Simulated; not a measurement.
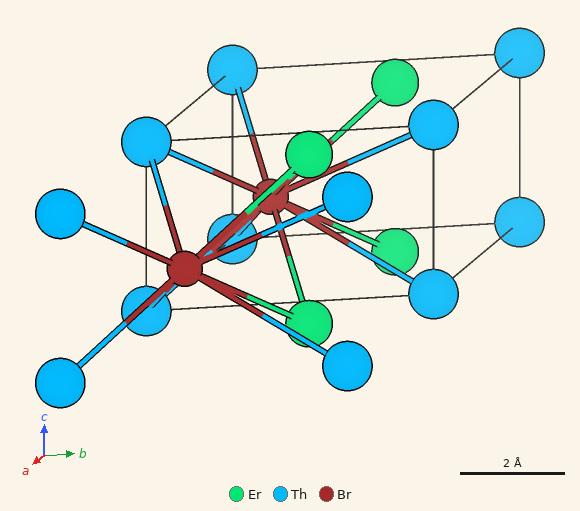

Crystalline ErThBr (a generated structure, set up in P-6m2), before the relaxation. A ball-and-stick model of the cell of the calculation, repeated 2 × 1 × 1 with one cell outlined, seen slightly off an axis.

Level of theory: DFT PBE, scalar-relativistic, plane waves, PAW; 4f electrons in the core of a trivalent norm-conserving potential.

Input file:
```yaml
crystal:
  lattice:
    - [5.677311279, 0.0, 0.0]
    - [-2.8386556395, 4.9166957928, 0.0]
    - [0.0, 0.0, 3.3696292452]
  atoms:
    - { symbol: Er, position: [0.3333333333, 0.6666666667, 0.0] }
    - { symbol: Th, position: [0.0, 0.0, 0.0] }
    - { symbol: Br, position: [0.6666666667, 0.3333333333, 0.5] }
basis:
  ecutwfc: 770
kpoints:
  mp_grid: { grid: [12, 12, 14] }
hamiltonian:
  xc: pbe
  pseudopotentials:
    kind: paw
    paw: { Er: "pseudopotentials/pbe/nc/lanthanide_3plus/Er.nc.paw" }
scf:
  occupations: { method: gaussian, width: 0.1 }
output:
  forces: true
  stress: true
  eigenvalues: true
  write_density: true
  write_potential: true
  elf: true
  volumetric_format: npy
relax:
  adjacent_minimum: "off"
  f_tol: 0.01
  max_steps: 80
  cell: { stress_tol: 0.05 }
```

Run as
```bash
dft run input.yaml --threads 1 --pin off --max-ram 2560MiB --backend cpu --events-out ev --progress --plain --runs-dir out
```

### Where does the relaxation end?

No atom moves by more than 0.005 Å relative to the cell. The volume changes by −1.0 %, with a = b 5.677 → 5.681 Å (+0.1 %), c 3.370 → 3.330 Å (−1.2 %). Some distances before and after: Er1–Er1 3.370 → 3.330 Å, Th2–Th2 3.370 → 3.330 Å, Th2–Br3 3.685 → 3.678 Å, Er1–Br3 3.685 → 3.678 Å. The space group stays P-6m2 (No. 187). Over 3 accepted moves (4 points after the start) the energy falls by 1.8 meV per atom. All forces vanish by symmetry, so only the cell relaxes. The pressure goes from −0.47 to −0.01 GPa. The SCF was repeated once at an unchanged geometry on a basis and grid sized afresh for the cell, which shifted the energy by less than 0.05 meV per atom at most. Cost: 5.2 min on 1 thread of Arm Neoverse V2, with other jobs on the host, peak memory 0.86 GiB.

The structure at the end:

```xyz
3
Lattice="5.6809 0.0000 0.0000 -2.8405 4.9198 0.0000 0.0000 0.0000 3.3301" Properties=species:S:1:pos:R:3 pbc="T T T"
Er    0.0000    3.2799    0.0000
Th    0.0000    0.0000    0.0000
Br    2.8405    1.6399    1.6651
```

After the run, drawn alike:

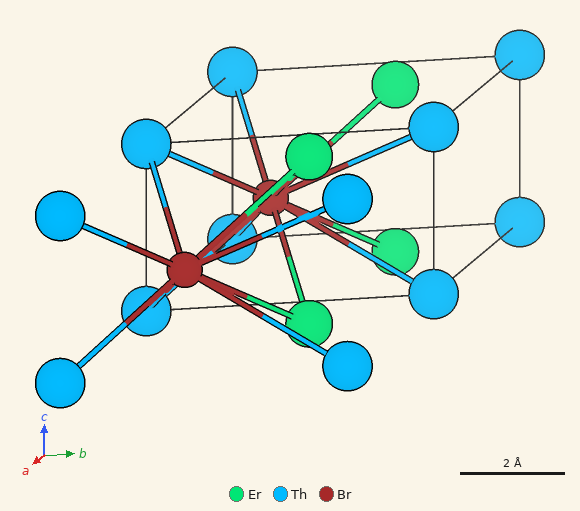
